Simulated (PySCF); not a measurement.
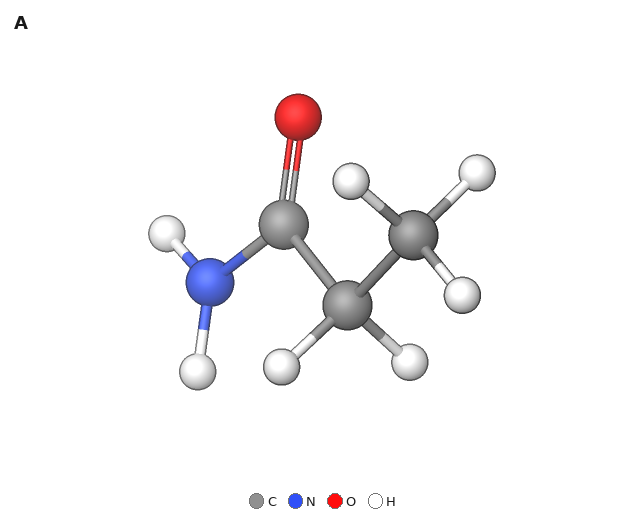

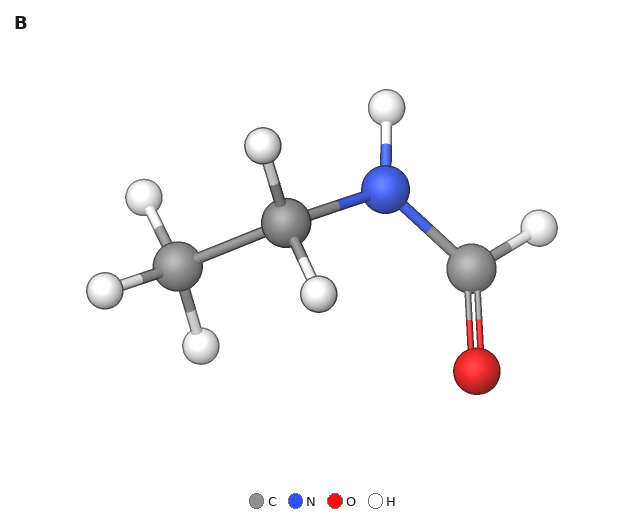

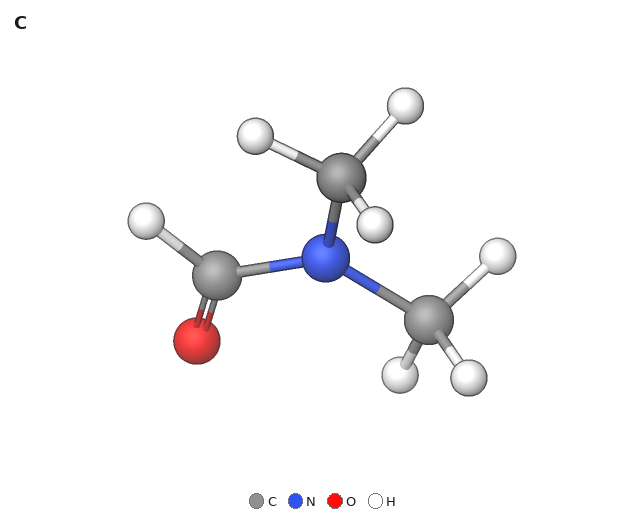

3 stationary structures of one formula. Geometries: PBE0-D3(BJ)/def2-SVP. Electronic energies: PBE0-D3(BJ)/def2-SVP (PySCF 2.14.0), without zero-point energy. No frequency run is at hand to confirm each as a minimum. Each is one conformer, not always the lowest.

Are they conformers, stereoisomers or constitutional isomers?

Answer. They are constitutional isomers of C3H7NO: A `CCC(N)=O`, B `CCNC=O`, C `CN(C)C=O`.

Which is lowest in energy, and by how much?

Answer. A is lowest; B lies 8.3 kcal/mol above it, C lies 13.0 kcal/mol above it.

Run times: 3 timed runs behind this (PBE0-D3(BJ)/def2-SVP geometry optimisation; inputs of 12 atoms) took 19 to 32 s of wall time each, on one thread (processor not recorded).
